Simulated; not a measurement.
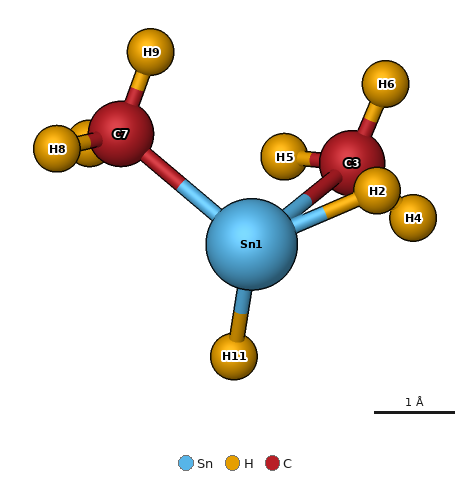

Figure 1. The input geometry (ball-and-stick view, seen at a tilt; atoms are numbered from 1 in the order of the input). Sticks mark near contacts. Bond lengths as drawn: C–H 1.10 Å, C–Sn 2.17 to 2.48 Å and H–Sn 1.72 Å.

C₂H₈Sn: molecular dynamics (part 1 of 5)

- system: C₂H₈Sn
- method: RKS PBE0-D4/def2-SVP

It belongs to a series of runs on one base structure; here: dynamics from the highest image of the converged band. Figures and captions count atoms from 1; the log counts them from 0 in places.

Log:
```
Engine: dft, aarch64-unknown-linux-gnu
Functional definition: PBE0
  parameter a = 0.25
  parameter kappa = 0.804
  parameter beta = 0.06672455060314922
  exchange = (1 - a)*pbe_x(kappa = kappa, mu = beta*pi^2/3) + a*exact_x
  correlation = pbe_c(beta = beta)
1137 factors; integrals over basis functions are off by at most 4.1e-4 eV
mean field evaluation 1: about -8018.6007 eV, gradient 6.1e1 eV
mean field evaluation 2: about -8003.8161 eV, gradient 8.5e1 eV
mean field evaluation 4: about -8028.3589 eV, gradient 1.1e1 eV
mean field evaluation 8: about -8028.7581 eV, gradient 3.7e-1 eV
mean field evaluation 16: about -8028.7586 eV, gradient 2.2e-5 eV
mean field -8028.75855751 eV, -295.0514349005 hartree, gradient 2.2e-5 eV, S^2 0.000000; 0 other end points of the search recorded, 0 dependent functions left out
the calculation of the forces begins
reference -8028.75858681 eV, -295.0514359772 hartree; 21, 21 occupied and 73, 73 virtual orbitals, 1137 factors
md step     0: t =     0.00 fs  T =   300.0 K  F+E_penalty+E_count = -8028.91974840 eV  E_kin = 0.349002 eV  conserved = -8028.57074641 eV  (26 SCF iters)
these checks for a lower state are left out or cut short: starts, cluster_reference, orbital_swaps, neighbouring_geometries, increment
1137 factors; integrals over basis functions are off by at most 4.3e-4 eV
mean field -8028.74981977 eV, -295.0511137943 hartree, gradient 2.4e-5 eV, S^2 0.000000; 0 other end points of the search recorded, 0 dependent functions left out
the calculation of the forces begins
reference -8028.74984904 eV, -295.0511148703 hartree; 21, 21 occupied and 73, 73 virtual orbitals, 1137 factors
md step     1: t =     0.50 fs  T =   292.7 K  F+E_penalty+E_count = -8028.91109589 eV  E_kin = 0.340468 eV  conserved = -8028.57062834 eV  (31 SCF iters)
[... from here on the SCF iterations and repeated set-up lines of each step are left out, up to the last step ...]
md step     2: t =     1.00 fs  T =   272.5 K  F+E_penalty+E_count = -8028.88725490 eV  E_kin = 0.316961 eV  conserved = -8028.57029391 eV  (31 SCF iters)
md step     3: t =     1.50 fs  T =   243.8 K  F+E_penalty+E_count = -8028.85350832 eV  E_kin = 0.283663 eV  conserved = -8028.56984565 eV  (30 SCF iters)
md step     4: t =     2.00 fs  T =   212.8 K  F+E_penalty+E_count = -8028.81693895 eV  E_kin = 0.247531 eV  conserved = -8028.56940804 eV  (30 SCF iters)
md step     5: t =     2.50 fs  T =   185.1 K  F+E_penalty+E_count = -8028.78447068 eV  E_kin = 0.215379 eV  conserved = -8028.56909165 eV  (30 SCF iters)
md step     6: t =     3.00 fs  T =   165.2 K  F+E_penalty+E_count = -8028.76112716 eV  E_kin = 0.192165 eV  conserved = -8028.56896198 eV  (30 SCF iters)
md step     7: t =     3.50 fs  T =   154.7 K  F+E_penalty+E_count = -8028.74898843 eV  E_kin = 0.179962 eV  conserved = -8028.56902655 eV  (24 SCF iters)
md step     8: t =     4.00 fs  T =   152.9 K  F+E_penalty+E_count = -8028.74705983 eV  E_kin = 0.177818 eV  conserved = -8028.56924157 eV  (24 SCF iters)
md step     9: t =     4.50 fs  T =   156.8 K  F+E_penalty+E_count = -8028.75195892 eV  E_kin = 0.182428 eV  conserved = -8028.56953125 eV  (30 SCF iters)
md step    10: t =     5.00 fs  T =   162.7 K  F+E_penalty+E_count = -8028.75912748 eV  E_kin = 0.189320 eV  conserved = -8028.56980713 eV  (30 SCF iters)
md step    11: t =     5.50 fs  T =   167.0 K  F+E_penalty+E_count = -8028.76425634 eV  E_kin = 0.194273 eV  conserved = -8028.56998342 eV  (30 SCF iters)
md step    12: t =     6.00 fs  T =   167.3 K  F+E_penalty+E_count = -8028.76465932 eV  E_kin = 0.194667 eV  conserved = -8028.56999220 eV  (30 SCF iters)
md step    13: t =     6.50 fs  T =   163.8 K  F+E_penalty+E_count = -8028.76031880 eV  E_kin = 0.190510 eV  conserved = -8028.56980855 eV  (30 SCF iters)
md step    14: t =     7.00 fs  T =   158.8 K  F+E_penalty+E_count = -8028.75422082 eV  E_kin = 0.184745 eV  conserved = -8028.56947590 eV  (30 SCF iters)
md step    15: t =     7.50 fs  T =   156.9 K  F+E_penalty+E_count = -8028.75161003 eV  E_kin = 0.182498 eV  conserved = -8028.56911215 eV  (30 SCF iters)
md step    16: t =     8.00 fs  T =   162.7 K  F+E_penalty+E_count = -8028.75812880 eV  E_kin = 0.189258 eV  conserved = -8028.56887042 eV  (30 SCF iters)
md step    17: t =     8.50 fs  T =   179.3 K  F+E_penalty+E_count = -8028.77747270 eV  E_kin = 0.208612 eV  conserved = -8028.56886111 eV  (26 SCF iters)
md step    18: t =     9.00 fs  T =   206.9 K  F+E_penalty+E_count = -8028.80973906 eV  E_kin = 0.240658 eV  conserved = -8028.56908095 eV  (30 SCF iters)
md step    19: t =     9.50 fs  T =   242.5 K  F+E_penalty+E_count = -8028.85149016 eV  E_kin = 0.282081 eV  conserved = -8028.56940904 eV  (29 SCF iters)
md step    20: t =    10.00 fs  T =   281.9 K  F+E_penalty+E_count = -8028.89759889 eV  E_kin = 0.327927 eV  conserved = -8028.56967166 eV  (30 SCF iters)
md step    21: t =    10.50 fs  T =   321.7 K  F+E_penalty+E_count = -8028.94391905 eV  E_kin = 0.374191 eV  conserved = -8028.56972830 eV  (30 SCF iters)
md step    22: t =    11.00 fs  T =   361.0 K  F+E_penalty+E_count = -8028.98948470 eV  E_kin = 0.419958 eV  conserved = -8028.56952703 eV  (29 SCF iters)
md step    23: t =    11.50 fs  T =   402.5 K  F+E_penalty+E_count = -8029.03738051 eV  E_kin = 0.468268 eV  conserved = -8028.56911298 eV  (30 SCF iters)
md step    24: t =    12.00 fs  T =   451.7 K  F+E_penalty+E_count = -8029.09412024 eV  E_kin = 0.525513 eV  conserved = -8028.56860756 eV  (29 SCF iters, 3 dispersion substeps)
md step    25: t =    12.50 fs  T =   515.4 K  F+E_penalty+E_count = -8029.16780811 eV  E_kin = 0.599615 eV  conserved = -8028.56819328 eV  (28 SCF iters, 3 dispersion substeps)
md step    26: t =    13.00 fs  T =   599.4 K  F+E_penalty+E_count = -8029.26543624 eV  E_kin = 0.697332 eV  conserved = -8028.56810429 eV  (28 SCF iters, 3 dispersion substeps)
md step    27: t =    13.50 fs  T =   705.6 K  F+E_penalty+E_count = -8029.38946731 eV  E_kin = 0.820831 eV  conserved = -8028.56863619 eV  (27 SCF iters, 3 dispersion substeps)
md step    28: t =    14.00 fs  T =   828.2 K  F+E_penalty+E_count = -8029.53366778 eV  E_kin = 0.963519 eV  conserved = -8028.57014866 eV  (29 SCF iters, 3 dispersion substeps)
md step    29: t =    14.50 fs  T =   950.2 K  F+E_penalty+E_count = -8029.67835586 eV  E_kin = 1.105389 eV  conserved = -8028.57296654 eV  (29 SCF iters, 3 dispersion substeps)
md step    30: t =    15.00 fs  T =  1040.0 K  F+E_penalty+E_count = -8029.78687303 eV  E_kin = 1.209897 eV  conserved = -8028.57697611 eV  (28 SCF iters, 3 dispersion substeps)
md step    31: t =    15.50 fs  T =  1056.3 K  F+E_penalty+E_count = -8029.80958517 eV  E_kin = 1.228852 eV  conserved = -8028.58073270 eV  (27 SCF iters, 3 dispersion substeps)
md step    32: t =    16.00 fs  T =   969.0 K  F+E_penalty+E_count = -8029.70794408 eV  E_kin = 1.127266 eV  conserved = -8028.58067822 eV  (27 SCF iters, 3 dispersion substeps)
md step    33: t =    16.50 fs  T =   801.4 K  F+E_penalty+E_count = -8029.50568837 eV  E_kin = 0.932332 eV  conserved = -8028.57335664 eV  (28 SCF iters, 3 dispersion substeps)
md step    34: t =    17.00 fs  T =   658.1 K  F+E_penalty+E_count = -8029.32827175 eV  E_kin = 0.765563 eV  conserved = -8028.56270907 eV  (28 SCF iters, 3 dispersion substeps)
md step    35: t =    17.50 fs  T =   665.3 K  F+E_penalty+E_count = -8029.33463439 eV  E_kin = 0.773943 eV  conserved = -8028.56069128 eV  (29 SCF iters, 3 dispersion substeps)
md step    36: t =    18.00 fs  T =   845.4 K  F+E_penalty+E_count = -8029.55360123 eV  E_kin = 0.983520 eV  conserved = -8028.57008080 eV  (26 SCF iters, 3 dispersion substeps)
md step    37: t =    18.50 fs  T =  1090.3 K  F+E_penalty+E_count = -8029.84798998 eV  E_kin = 1.268367 eV  conserved = -8028.57962300 eV  (29 SCF iters, 3 dispersion substeps)
md step    38: t =    19.00 fs  T =  1274.7 K  F+E_penalty+E_count = -8030.06492893 eV  E_kin = 1.482924 eV  conserved = -8028.58200489 eV  (29 SCF iters, 3 dispersion substeps)
md step    39: t =    19.50 fs  T =  1347.9 K  F+E_penalty+E_count = -8030.14738005 eV  E_kin = 1.568060 eV  conserved = -8028.57932039 eV  (29 SCF iters, 3 dispersion substeps)
md step    40: t =    20.00 fs  T =  1325.2 K  F+E_penalty+E_count = -8030.11724995 eV  E_kin = 1.541671 eV  conserved = -8028.57557852 eV  (28 SCF iters, 3 dispersion substeps)
md step    41: t =    20.50 fs  T =  1244.3 K  F+E_penalty+E_count = -8030.02024507 eV  E_kin = 1.447532 eV  conserved = -8028.57271341 eV  (28 SCF iters, 3 dispersion substeps)
md step    42: t =    21.00 fs  T =  1138.0 K  F+E_penalty+E_count = -8029.89485298 eV  E_kin = 1.323906 eV  conserved = -8028.57094681 eV  (28 SCF iters, 3 dispersion substeps)
md step    43: t =    21.50 fs  T =  1028.3 K  F+E_penalty+E_count = -8029.76615871 eV  E_kin = 1.196250 eV  conserved = -8028.56990830 eV  (29 SCF iters, 3 dispersion substeps)
md step    44: t =    22.00 fs  T =   928.7 K  F+E_penalty+E_count = -8029.64965526 eV  E_kin = 1.080424 eV  conserved = -8028.56923115 eV  (29 SCF iters, 3 dispersion substeps)
md step    45: t =    22.50 fs  T =   848.6 K  F+E_penalty+E_count = -8029.55589003 eV  E_kin = 0.987169 eV  conserved = -8028.56872060 eV  (30 SCF iters, 3 dispersion substeps)
md step    46: t =    23.00 fs  T =   794.8 K  F+E_penalty+E_count = -8029.49298850 eV  E_kin = 0.924658 eV  conserved = -8028.56833025 eV  (29 SCF iters, 3 dispersion substeps)
md step    47: t =    23.50 fs  T =   772.8 K  F+E_penalty+E_count = -8029.46715436 eV  E_kin = 0.899071 eV  conserved = -8028.56808357 eV  (29 SCF iters, 3 dispersion substeps)
md step    48: t =    24.00 fs  T =   785.8 K  F+E_penalty+E_count = -8029.48221374 eV  E_kin = 0.914207 eV  conserved = -8028.56800655 eV  (29 SCF iters, 3 dispersion substeps)
md step    49: t =    24.50 fs  T =   834.7 K  F+E_penalty+E_count = -8029.53917459 eV  E_kin = 0.971072 eV  conserved = -8028.56810238 eV  (29 SCF iters, 3 dispersion substeps)
md step    50: t =    25.00 fs  T =   917.9 K  F+E_penalty+E_count = -8029.63620378 eV  E_kin = 1.067835 eV  conserved = -8028.56836891 eV  (29 SCF iters, 3 dispersion substeps)
md step    51: t =    25.50 fs  T =  1031.5 K  F+E_penalty+E_count = -8029.76880413 eV  E_kin = 1.199965 eV  conserved = -8028.56883933 eV  (30 SCF iters, 3 dispersion substeps)
md step    52: t =    26.00 fs  T =  1169.0 K  F+E_penalty+E_count = -8029.92951642 eV  E_kin = 1.359898 eV  conserved = -8028.56961867 eV  (29 SCF iters, 3 dispersion substeps)
md step    53: t =    26.50 fs  T =  1320.0 K  F+E_penalty+E_count = -8030.10652205 eV  E_kin = 1.535632 eV  conserved = -8028.57088957 eV  (28 SCF iters, 3 dispersion substeps)
md step    54: t =    27.00 fs  T =  1468.5 K  F+E_penalty+E_count = -8030.28120031 eV  E_kin = 1.708335 eV  conserved = -8028.57286535 eV  (28 SCF iters, 3 dispersion substeps)
md step    55: t =    27.50 fs  T =  1590.2 K  F+E_penalty+E_count = -8030.42559083 eV  E_kin = 1.849978 eV  conserved = -8028.57561280 eV  (26 SCF iters, 3 dispersion substeps)
md step    56: t =    28.00 fs  T =  1653.7 K  F+E_penalty+E_count = -8030.50242530 eV  E_kin = 1.923816 eV  conserved = -8028.57860925 eV  (28 SCF iters, 3 dispersion substeps)
md step    57: t =    28.50 fs  T =  1628.1 K  F+E_penalty+E_count = -8030.47407122 eV  E_kin = 1.893998 eV  conserved = -8028.58007322 eV  (28 SCF iters, 3 dispersion substeps)
md step    58: t =    29.00 fs  T =  1506.2 K  F+E_penalty+E_count = -8030.32947240 eV  E_kin = 1.752256 eV  conserved = -8028.57721591 eV  (28 SCF iters, 3 dispersion substeps)
md step    59: t =    29.50 fs  T =  1334.3 K  F+E_penalty+E_count = -8030.12179027 eV  E_kin = 1.552287 eV  conserved = -8028.56950347 eV  (28 SCF iters, 3 dispersion substeps)
md step    60: t =    30.00 fs  T =  1208.1 K  F+E_penalty+E_count = -8029.96816222 eV  E_kin = 1.405377 eV  conserved = -8028.56278509 eV  (29 SCF iters, 3 dispersion substeps)
md step    61: t =    30.50 fs  T =  1203.7 K  F+E_penalty+E_count = -8029.96457485 eV  E_kin = 1.400267 eV  conserved = -8028.56430791 eV  (29 SCF iters, 3 dispersion substeps)
md step    62: t =    31.00 fs  T =  1304.6 K  F+E_penalty+E_count = -8030.08969764 eV  E_kin = 1.517744 eV  conserved = -8028.57195374 eV  (29 SCF iters, 3 dispersion substeps)
md step    63: t =    31.50 fs  T =  1421.9 K  F+E_penalty+E_count = -8030.23196480 eV  E_kin = 1.654192 eV  conserved = -8028.57777231 eV  (29 SCF iters, 3 dispersion substeps)
md step    64: t =    32.00 fs  T =  1477.8 K  F+E_penalty+E_count = -8030.29771506 eV  E_kin = 1.719147 eV  conserved = -8028.57856765 eV  (29 SCF iters, 3 dispersion substeps)
md step    65: t =    32.50 fs  T =  1450.2 K  F+E_penalty+E_count = -8030.26324953 eV  E_kin = 1.687045 eV  conserved = -8028.57620416 eV  (29 SCF iters, 3 dispersion substeps)
md step    66: t =    33.00 fs  T =  1359.5 K  F+E_penalty+E_count = -8030.15477253 eV  E_kin = 1.581616 eV  conserved = -8028.57315703 eV  (29 SCF iters, 3 dispersion substeps)
md step    67: t =    33.50 fs  T =  1240.1 K  F+E_penalty+E_count = -8030.01336581 eV  E_kin = 1.442686 eV  conserved = -8028.57068023 eV  (29 SCF iters, 3 dispersion substeps)
md step    68: t =    34.00 fs  T =  1122.4 K  F+E_penalty+E_count = -8029.87478988 eV  E_kin = 1.305726 eV  conserved = -8028.56906359 eV  (30 SCF iters, 3 dispersion substeps)
md step    69: t =    34.50 fs  T =  1027.4 K  F+E_penalty+E_count = -8029.76345240 eV  E_kin = 1.195270 eV  conserved = -8028.56818191 eV  (30 SCF iters, 3 dispersion substeps)
md step    70: t =    35.00 fs  T =   967.4 K  F+E_penalty+E_count = -8029.69319386 eV  E_kin = 1.125388 eV  conserved = -8028.56780564 eV  (30 SCF iters, 3 dispersion substeps)
md step    71: t =    35.50 fs  T =   947.6 K  F+E_penalty+E_count = -8029.67014939 eV  E_kin = 1.102417 eV  conserved = -8028.56773247 eV  (30 SCF iters, 3 dispersion substeps)
md step    72: t =    36.00 fs  T =   969.4 K  F+E_penalty+E_count = -8029.69562347 eV  E_kin = 1.127780 eV  conserved = -8028.56784381 eV  (30 SCF iters, 3 dispersion substeps)
md step    73: t =    36.50 fs  T =  1031.4 K  F+E_penalty+E_count = -8029.76797560 eV  E_kin = 1.199846 eV  conserved = -8028.56812948 eV  (26 SCF iters, 3 dispersion substeps)
md step    74: t =    37.00 fs  T =  1129.6 K  F+E_penalty+E_count = -8029.88284806 eV  E_kin = 1.314163 eV  conserved = -8028.56868549 eV  (30 SCF iters, 3 dispersion substeps)
md step    75: t =    37.50 fs  T =  1256.7 K  F+E_penalty+E_count = -8030.03169231 eV  E_kin = 1.461997 eV  conserved = -8028.56969483 eV  (30 SCF iters, 3 dispersion substeps)
md step    76: t =    38.00 fs  T =  1399.2 K  F+E_penalty+E_count = -8030.19912280 eV  E_kin = 1.627721 eV  conserved = -8028.57140131 eV  (30 SCF iters, 3 dispersion substeps)
md step    77: t =    38.50 fs  T =  1535.1 K  F+E_penalty+E_count = -8030.35980434 eV  E_kin = 1.785790 eV  conserved = -8028.57401469 eV  (30 SCF iters, 3 dispersion substeps)
md step    78: t =    39.00 fs  T =  1632.5 K  F+E_penalty+E_count = -8030.47653520 eV  E_kin = 1.899146 eV  conserved = -8028.57738880 eV  (30 SCF iters, 3 dispersion substeps)
md step    79: t =    39.50 fs  T =  1654.1 K  F+E_penalty+E_count = -8030.50456782 eV  E_kin = 1.924242 eV  conserved = -8028.58032624 eV  (30 SCF iters, 3 dispersion substeps)
md step    80: t =    40.00 fs  T =  1574.6 K  F+E_penalty+E_count = -8030.41186764 eV  E_kin = 1.831851 eV  conserved = -8028.58001704 eV  (29 SCF iters, 3 dispersion substeps)
md step    81: t =    40.50 fs  T =  1415.0 K  F+E_penalty+E_count = -8030.21992000 eV  E_kin = 1.646095 eV  conserved = -8028.57382514 eV  (29 SCF iters, 3 dispersion substeps)
md step    82: t =    41.00 fs  T =  1262.8 K  F+E_penalty+E_count = -8030.03393199 eV  E_kin = 1.469107 eV  conserved = -8028.56482468 eV  (30 SCF iters, 3 dispersion substeps)
md step    83: t =    41.50 fs  T =  1226.3 K  F+E_penalty+E_count = -8029.98906125 eV  E_kin = 1.426577 eV  conserved = -8028.56248447 eV  (29 SCF iters, 3 dispersion substeps)
md step    84: t =    42.00 fs  T =  1331.5 K  F+E_penalty+E_count = -8030.11885974 eV  E_kin = 1.548981 eV  conserved = -8028.56987827 eV  (29 SCF iters, 3 dispersion substeps)
md step    85: t =    42.50 fs  T =  1492.9 K  F+E_penalty+E_count = -8030.31510249 eV  E_kin = 1.736702 eV  conserved = -8028.57840003 eV  (29 SCF iters, 3 dispersion substeps)
md step    86: t =    43.00 fs  T =  1601.2 K  F+E_penalty+E_count = -8030.44378601 eV  E_kin = 1.862779 eV  conserved = -8028.58100672 eV  (29 SCF iters, 3 dispersion substeps)
md step    87: t =    43.50 fs  T =  1608.8 K  F+E_penalty+E_count = -8030.45014793 eV  E_kin = 1.871618 eV  conserved = -8028.57853035 eV  (29 SCF iters, 3 dispersion substeps)
md step    88: t =    44.00 fs  T =  1532.3 K  F+E_penalty+E_count = -8030.35715322 eV  E_kin = 1.782609 eV  conserved = -8028.57454438 eV  (29 SCF iters, 3 dispersion substeps)
md step    89: t =    44.50 fs  T =  1414.4 K  F+E_penalty+E_count = -8030.21674292 eV  E_kin = 1.645387 eV  conserved = -8028.57135567 eV  (29 SCF iters, 3 dispersion substeps)
md step    90: t =    45.00 fs  T =  1293.1 K  F+E_penalty+E_count = -8030.07390503 eV  E_kin = 1.504314 eV  conserved = -8028.56959073 eV  (29 SCF iters, 3 dispersion substeps)
md step    91: t =    45.50 fs  T =  1191.2 K  F+E_penalty+E_count = -8029.95469447 eV  E_kin = 1.385750 eV  conserved = -8028.56894493 eV  (28 SCF iters, 3 dispersion substeps)
md step    92: t =    46.00 fs  T =  1117.6 K  F+E_penalty+E_count = -8029.86900611 eV  E_kin = 1.300156 eV  conserved = -8028.56885044 eV  (29 SCF iters, 3 dispersion substeps)
md step    93: t =    46.50 fs  T =  1073.9 K  F+E_penalty+E_count = -8029.81821267 eV  E_kin = 1.249344 eV  conserved = -8028.56886861 eV  (30 SCF iters, 3 dispersion substeps)
md step    94: t =    47.00 fs  T =  1059.7 K  F+E_penalty+E_count = -8029.80162825 eV  E_kin = 1.232807 eV  conserved = -8028.56882109 eV  (30 SCF iters, 3 dispersion substeps)
md step    95: t =    47.50 fs  T =  1075.1 K  F+E_penalty+E_count = -8029.81945045 eV  E_kin = 1.250702 eV  conserved = -8028.56874826 eV  (30 SCF iters, 3 dispersion substeps)
md step    96: t =    48.00 fs  T =  1120.5 K  F+E_penalty+E_count = -8029.87236291 eV  E_kin = 1.303555 eV  conserved = -8028.56880743 eV  (30 SCF iters, 3 dispersion substeps)
md step    97: t =    48.50 fs  T =  1194.8 K  F+E_penalty+E_count = -8029.95915478 eV  E_kin = 1.389953 eV  conserved = -8028.56920174 eV  (29 SCF iters, 3 dispersion substeps)
md step    98: t =    49.00 fs  T =  1292.3 K  F+E_penalty+E_count = -8030.07358148 eV  E_kin = 1.503439 eV  conserved = -8028.57014281 eV  (29 SCF iters, 3 dispersion substeps)
md step    99: t =    49.50 fs  T =  1400.7 K  F+E_penalty+E_count = -8030.20130597 eV  E_kin = 1.629505 eV  conserved = -8028.57180075 eV  (30 SCF iters, 3 dispersion substeps)
md step   100: t =    50.00 fs  T =  1498.9 K  F+E_penalty+E_count = -8030.31790167 eV  E_kin = 1.743758 eV  conserved = -8028.57414354 eV  (29 SCF iters, 3 dispersion substeps)
md step   101: t =    50.50 fs  T =  1559.1 K  F+E_penalty+E_count = -8030.39037579 eV  E_kin = 1.813800 eV  conserved = -8028.57657615 eV  (30 SCF iters, 3 dispersion substeps)
md step   102: t =    51.00 fs  T =  1555.6 K  F+E_penalty+E_count = -8030.38726317 eV  E_kin = 1.809697 eV  conserved = -8028.57756634 eV  (29 SCF iters, 3 dispersion substeps)
md step   103: t =    51.50 fs  T =  1483.7 K  F+E_penalty+E_count = -8030.30131777 eV  E_kin = 1.726097 eV  conserved = -8028.57522077 eV  (29 SCF iters, 3 dispersion substeps)
md step   104: t =    52.00 fs  T =  1379.0 K  F+E_penalty+E_count = -8030.17407008 eV  E_kin = 1.604236 eV  conserved = -8028.56983394 eV  (28 SCF iters, 3 dispersion substeps)
md step   105: t =    52.50 fs  T =  1307.2 K  F+E_penalty+E_count = -8030.08657259 eV  E_kin = 1.520679 eV  conserved = -8028.56589374 eV  (29 SCF iters, 3 dispersion substeps)
md step   106: t =    53.00 fs  T =  1313.3 K  F+E_penalty+E_count = -8030.09545358 eV  E_kin = 1.527811 eV  conserved = -8028.56764279 eV  (29 SCF iters, 3 dispersion substeps)
md step   107: t =    53.50 fs  T =  1378.6 K  F+E_penalty+E_count = -8030.17659167 eV  E_kin = 1.603745 eV  conserved = -8028.57284709 eV  (28 SCF iters, 3 dispersion substeps)
md step   108: t =    54.00 fs  T =  1442.7 K  F+E_penalty+E_count = -8030.25450699 eV  E_kin = 1.678319 eV  conserved = -8028.57618809 eV  (29 SCF iters, 3 dispersion substeps)
md step   109: t =    54.50 fs  T =  1460.7 K  F+E_penalty+E_count = -8030.27529043 eV  E_kin = 1.699344 eV  conserved = -8028.57594660 eV  (30 SCF iters, 3 dispersion substeps)
md step   110: t =    55.00 fs  T =  1427.9 K  F+E_penalty+E_count = -8030.23502487 eV  E_kin = 1.661150 eV  conserved = -8028.57387531 eV  (30 SCF iters, 3 dispersion substeps)
md step   111: t =    55.50 fs  T =  1363.9 K  F+E_penalty+E_count = -8030.15865494 eV  E_kin = 1.586711 eV  conserved = -8028.57194428 eV  (28 SCF iters, 3 dispersion substeps)
```

Timing: the PBE0-D4/def2-SVP dynamics run behind this (11 atoms in its input) took 7.3 min of wall time on 2 threads of Arm Neoverse V2, with a peak memory of 0.2 GiB. Command: `dft run input.yaml --threads 2 --pin off --max-ram 3072MiB --backend cpu --events-out ev --progress --plain --runs-dir out`. The host was shared with other jobs. The program was a development build.
